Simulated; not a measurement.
CH5AlClN: nudged elastic band

The run: nudged elastic band of CH5AlClN. Method and program: RKS BHLYP-D4/def2-SVPD.

It belongs to a series of runs on one base structure; here: band between the two ends. Figures and captions count atoms from 1; the log counts them from 0 in places.

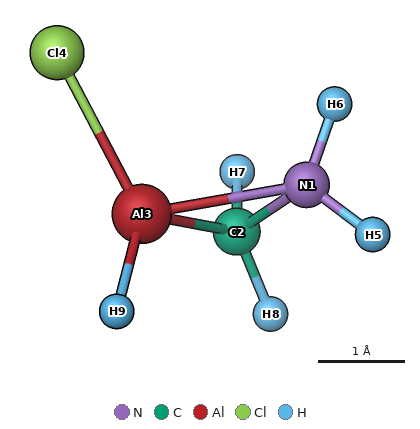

Fig. 1: The structure as given in the input (ball-and-stick view, seen at a tilt; atoms are numbered from 1 in the order of the input). Sticks mark near contacts. Bond lengths as drawn: Al–C 1.93 Å, Al–Cl 2.14 Å, Al–H 1.56 Å, Al–N 2.00 Å, C–H 1.09 Å, C–N 1.53 Å and H–N 1.01 Å.

The input
```yaml
crystal:
  periodic: [false, false, false]
  atoms:
    - { symbol: "N", position_ang: [-0.253036, 0.875531, -0.202952] }
    - { symbol: C, position_ang: [0.493631, -0.299605, -0.831796] }
    - { symbol: Al, position_ang: [0.081811, -0.6647, 1.021682] }
    - { symbol: Cl, position_ang: [-1.7796, -1.648728, 1.39639] }
    - { symbol: H, position_ang: [0.251199, 1.747448, -0.204151] }
    - { symbol: H, position_ang: [-1.175066, 1.026384, -0.580706] }
    - { symbol: H, position_ang: [-0.067983, -0.708415, -1.667139] }
    - { symbol: H, position_ang: [1.480433, 0.017143, -1.15905] }
    - { symbol: H, position_ang: [1.057112, -0.391359, 2.210723] }
basis:
  gaussian: { orbitals: def2-SVPD }
hamiltonian:
  xc: { name: BHLYP }
  dispersion: d4
neb:
  order_check: false
  images: 5
  f_tol: 0.05
  max_iterations: 60
  initial_path: idpp
  final_atoms:
    - { symbol: "N", position_ang: [-0.50352037, 1.14355219, -0.65470165] }
    - { symbol: C, position_ang: [0.49536566, 0.10263156, -0.43653213] }
    - { symbol: Al, position_ang: [-0.02579673, -1.12169699, 1.00450685] }
    - { symbol: Cl, position_ang: [-0.34957949, -0.31810492, 2.93534791] }
    - { symbol: H, position_ang: [-0.17240223, 1.87811384, -1.25886938] }
    - { symbol: H, position_ang: [-1.35936637, 0.79246714, -1.05009511] }
    - { symbol: H, position_ang: [0.78741916, -0.43766697, -1.34935785] }
    - { symbol: H, position_ang: [1.41021329, 0.58751263, -0.07452522] }
    - { symbol: H, position_ang: [-0.19383191, -2.67310947, 0.86722756] }
```

Machine: 2 threads of Arm Neoverse N1, 16 GiB of memory available, shared host.

Launched with:
```bash
dft run input.yaml --threads 2 --pin off --max-ram 3072MiB --backend cpu --events-out ev --progress --plain --runs-dir out
```

The program's output
```
Engine: dft, aarch64-unknown-linux-gnu
Functional definition: BHLYP
  parameter a = 0.5
  exchange = (1 - a)*b88_x + a*exact_x
  correlation = lyp_c
1355 factors; integrals over basis functions are off by at most 3.3e-4 eV
mean field evaluation 1: about -21717.2050 eV, gradient 4.1e1 eV
mean field evaluation 2: about -21717.5389 eV, gradient 3.9e1 eV
mean field evaluation 4: about -21720.9805 eV, gradient 1.4e0 eV
mean field evaluation 8: about -21721.0070 eV, gradient 2.6e-2 eV
mean field -21721.00702264 eV, -798.2322850547 hartree, gradient 3.8e-5 eV, S^2 0.000000; 0 other end points of the search recorded, 0 dependent functions left out
the calculation of the forces begins
reference -21721.00720767 eV, -798.2322918546 hartree; 24, 24 occupied and 107, 107 virtual orbitals, 1355 factors
1355 factors; integrals over basis functions are off by at most 3.0e-4 eV
mean field evaluation 16: about -21716.1554 eV, gradient 4.4e1 eV
mean field -21720.52044632 eV, -798.2144037047 hartree, gradient 3.9e-5 eV, S^2 0.000000; 0 other end points of the search recorded, 0 dependent functions left out
[... from here on the field's lines of each further geometry are left out, up to the last ...]
NEB iter   1: max|band force component| = 1.187e0 eV/Å  barrier→ = 0.9970 eV  barrier← = 0.4936 eV  Δτ_max = 0.2000 Å  (176 SCF iters)
NEB iter   2: max|band force component| = 8.840e-1 eV/Å  barrier→ = 0.6670 eV  barrier← = 0.1636 eV  Δτ_max = 0.1932 Å  (149 SCF iters)
NEB iter   3: max|band force component| = 9.561e-1 eV/Å  barrier→ = 0.5144 eV  barrier← = 0.0110 eV  Δτ_max = 0.0993 Å  (146 SCF iters)
NEB iter   4: max|band force component| = 5.026e-1 eV/Å  barrier→ = 0.5034 eV  barrier← = 0.0000 eV  Δτ_max = 0.0995 Å  (147 SCF iters)
NEB iter   5: max|band force component| = 1.792e-1 eV/Å  barrier→ = 0.4811 eV  barrier← = -0.0223 eV  CI = image 5  Δτ_max = 0.1969 Å  (148 SCF iters)
NEB iter   6: max|band force component| = 2.280e-1 eV/Å  barrier→ = 0.4932 eV  barrier← = -0.0102 eV  CI = image 5  Δτ_max = 0.1000 Å  (146 SCF iters)
NEB iter   7: max|band force component| = 1.549e-1 eV/Å  barrier→ = 0.4988 eV  barrier← = -0.0046 eV  CI = image 5  Δτ_max = 0.1001 Å  (150 SCF iters)
NEB iter   8: max|band force component| = 1.413e-1 eV/Å  barrier→ = 0.5025 eV  barrier← = -0.0009 eV  CI = image 5  Δτ_max = 0.0600 Å  (149 SCF iters)
NEB iter   9: max|band force component| = 7.050e-2 eV/Å  barrier→ = 0.5036 eV  barrier← = 0.0002 eV  CI = image 5  Δτ_max = 0.0353 Å  (151 SCF iters)
the calculation of the forces begins
reference -21720.55881530 eV, -798.2158137388 hartree; 24, 24 occupied and 107, 107 virtual orbitals, 1355 factors
1355 factors; integrals over basis functions are off by at most 3.1e-4 eV
mean field -21720.52045978 eV, -798.2144041992 hartree, gradient 1.7e-5 eV, S^2 0.000000; 1 other end points of the search recorded, 0 dependent functions left out
the calculation of the forces begins
reference -21720.52065231 eV, -798.2144112748 hartree; 24, 24 occupied and 107, 107 virtual orbitals, 1355 factors
NEB iter  10: max|band force component| = 3.172e-2 eV/Å  barrier→ = 0.5034 eV  barrier← = 0.0000 eV  CI = image 5  Δτ_max = 0.0000 Å  (283 SCF iters)
```

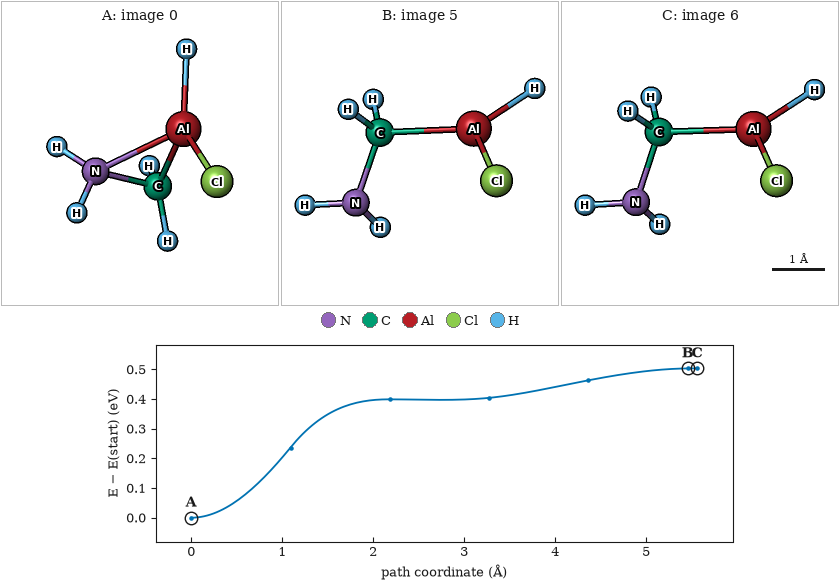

Fig. 2: Images of the last band (counted from 0; ball-and-stick, seen at a tilt) above the energy along the path; the line is a cubic interpolation that uses the forces. The highest image is number 5, 0.503 eV above the start and 0.000 eV above the end (the climbing image); the end lies 0.503 eV above the start. The path is 5.56 Å long. The band converged in 10 iterations.

```
Total energy: -21720.73347575 eV, -798.2222323918 hartree
Atom 0 at    -0.751331     0.823511    -0.871853 Å, force     0.005023     0.003927     0.010604 eV/Å
Atom 1 at     0.482003     0.192137    -0.417348 Å, force     0.000989    -0.001859     0.008556 eV/Å
Atom 2 at     0.215188    -0.919908     1.176633 Å, force    -0.023169    -0.009146    -0.008795 eV/Å
Atom 3 at    -0.641429    -0.035065     2.897729 Å, force     0.002980     0.006103    -0.003382 eV/Å
Atom 4 at    -0.591651     1.520510    -1.580879 Å, force    -0.004765    -0.002091    -0.002747 eV/Å
Atom 5 at    -1.420127     0.167567    -1.238247 Å, force     0.000641    -0.000806    -0.000961 eV/Å
Atom 6 at     1.024282    -0.352358    -1.204982 Å, force     0.001164    -0.001572     0.003927 eV/Å
Atom 7 at     1.161891     0.987707    -0.087708 Å, force     0.005640     0.002272    -0.004663 eV/Å
Atom 8 at     0.609676    -2.430402     1.309655 Å, force     0.011498     0.003171    -0.002538 eV/Å
Dipole moment:     0.223751    -0.122280    -0.598326 e Å
this run last wrote the band of iteration 10 to [file]
```

The last band as extended XYZ (Å, eV, eV/Å)
```
9
Properties=species:S:1:pos:R:3:forces:R:3 image=0 energy=-21721.23672
N    -0.2530    0.8755   -0.2030    0.0020   0.0095   0.0010
C     0.4936   -0.2996   -0.8318   -0.0017   0.0004  -0.0030
Al    0.0818   -0.6647    1.0217    0.0024   0.0017   0.0002
Cl   -1.7796   -1.6487    1.3964   -0.0017  -0.0004   0.0003
H     0.2512    1.7474   -0.2042   -0.0043  -0.0062   0.0010
H    -1.1751    1.0264   -0.5807    0.0020  -0.0007   0.0014
H    -0.0680   -0.7084   -1.6671    0.0011  -0.0037   0.0004
H     1.4804    0.0171   -1.1590    0.0013   0.0003   0.0000
H     1.0571   -0.3914    2.2107   -0.0011  -0.0009  -0.0012
9
Properties=species:S:1:pos:R:3:forces:R:3 image=1 energy=-21721.00004
N    -0.3097    0.9555   -0.3007    0.0061  -0.0921   0.0787
C     0.4973   -0.2116   -0.7698    0.0006  -0.0614  -0.0791
Al    0.1495   -0.7427    1.0432   -0.0324   0.0941  -0.0184
Cl   -1.8474   -1.2679    1.5937   -0.0079  -0.0325  -0.0576
H    -0.0571    1.8362   -0.7252    0.0786   0.0154   0.2419
H    -1.3005    0.8262   -0.4444    0.0206  -0.0445   0.0006
H     0.1822   -0.6386   -1.7171   -0.0482  -0.0035  -0.1018
H     1.5317    0.1285   -0.8421    0.0098  -0.0844  -0.0878
H     1.2425   -0.9318    2.1453   -0.0272   0.2089   0.0234
9
Properties=species:S:1:pos:R:3:forces:R:3 image=2 energy=-21720.83756
N    -0.3625    1.1789   -0.5397    0.0017   0.0160  -0.0055
C     0.4767   -0.0158   -0.5765   -0.0101  -0.0290  -0.0062
Al    0.2150   -0.9307    1.1296    0.0106   0.0139   0.0190
Cl   -1.8041   -1.1698    1.7476    0.0135  -0.0014  -0.0145
H    -0.2550    1.7590   -1.3559   -0.0130   0.0126   0.0007
H    -1.3407    0.9628   -0.4397   -0.0064   0.0082  -0.0079
H     0.3150   -0.6549   -1.4577    0.0044   0.0011   0.0015
H     1.5257    0.2962   -0.6201   -0.0020  -0.0084   0.0057
H     1.3186   -1.4721    2.0954    0.0013  -0.0131   0.0073
9
Properties=species:S:1:pos:R:3:forces:R:3 image=3 energy=-21720.83259
N    -0.4840    1.1346   -0.7128   -0.0154   0.0264  -0.0016
C     0.5082    0.1057   -0.4738   -0.0037   0.0020  -0.0332
Al    0.2175   -0.9339    1.1489    0.0004  -0.0227   0.0094
Cl   -1.6614   -0.7485    2.1129   -0.0099  -0.0059  -0.0100
H    -0.4321    1.5408   -1.6318    0.0213  -0.0042   0.0060
H    -1.4307    0.8400   -0.5458    0.0093  -0.0060   0.0162
H     0.6319   -0.6076   -1.3083   -0.0119  -0.0014   0.0076
H     1.4971    0.5710   -0.3616   -0.0005  -0.0031  -0.0079
H     1.2420   -1.9483    1.7552    0.0104   0.0149   0.0135
9
Properties=species:S:1:pos:R:3:forces:R:3 image=4 energy=-21720.77334
N    -0.6228    1.0031   -0.8159    0.0055   0.0370  -0.0103
C     0.4804    0.1411   -0.4379   -0.0299   0.0087  -0.0059
Al    0.2055   -0.9334    1.1717   -0.0024  -0.0089  -0.0125
Cl   -1.2471   -0.3468    2.5927   -0.0251  -0.0140  -0.0079
H    -0.4416    1.5363   -1.6499    0.0154   0.0026  -0.0016
H    -1.4972    0.5227   -0.9377    0.0039  -0.0098   0.0346
H     0.8473   -0.5140   -1.2448   -0.0097  -0.0187  -0.0061
H     1.3422    0.7759   -0.1838    0.0148  -0.0141  -0.0083
H     1.0216   -2.2313    1.4886    0.0275   0.0171   0.0180
9
Properties=species:S:1:pos:R:3:forces:R:3 image=5 energy=-21720.73328
N    -0.7513    0.8235   -0.8719    0.0050   0.0039   0.0106
C     0.4820    0.1921   -0.4173    0.0010  -0.0019   0.0086
Al    0.2152   -0.9199    1.1766   -0.0232  -0.0091  -0.0088
Cl   -0.6414   -0.0351    2.8977    0.0030   0.0061  -0.0034
H    -0.5917    1.5205   -1.5809   -0.0048  -0.0021  -0.0027
H    -1.4201    0.1676   -1.2382    0.0006  -0.0008  -0.0010
H     1.0243   -0.3524   -1.2050    0.0012  -0.0016   0.0039
H     1.1619    0.9877   -0.0877    0.0056   0.0023  -0.0047
H     0.6097   -2.4304    1.3097    0.0115   0.0032  -0.0025
9
Properties=species:S:1:pos:R:3:forces:R:3 image=6 energy=-21720.73332
N    -0.6523    1.0696   -0.6467    0.0034   0.0081  -0.0015
C     0.4185    0.0877   -0.5124    0.0062  -0.0122   0.0065
Al    0.1815   -1.0419    1.0735    0.0024   0.0039  -0.0073
Cl    0.1122   -0.1059    2.9703   -0.0002   0.0003   0.0021
H    -0.4528    1.7679   -1.3443   -0.0037  -0.0001   0.0011
H    -1.5394    0.6565   -0.8804    0.0010  -0.0040  -0.0007
H     0.5965   -0.5093   -1.4193   -0.0019   0.0029  -0.0018
H     1.3521    0.6337   -0.3300   -0.0032   0.0055  -0.0017
H     0.0721   -2.6046    1.0723   -0.0041  -0.0044   0.0033
```

Key numbers

- outcome: converged
- highest image above the start: 0.503 eV
- highest image above the end: 0.000 eV
- wall time: 5.6 min (CPU time 11 min)
- peak memory: 0.33 GiB

Remarks

Whether the highest image is a saddle point, and of what order, was not checked.
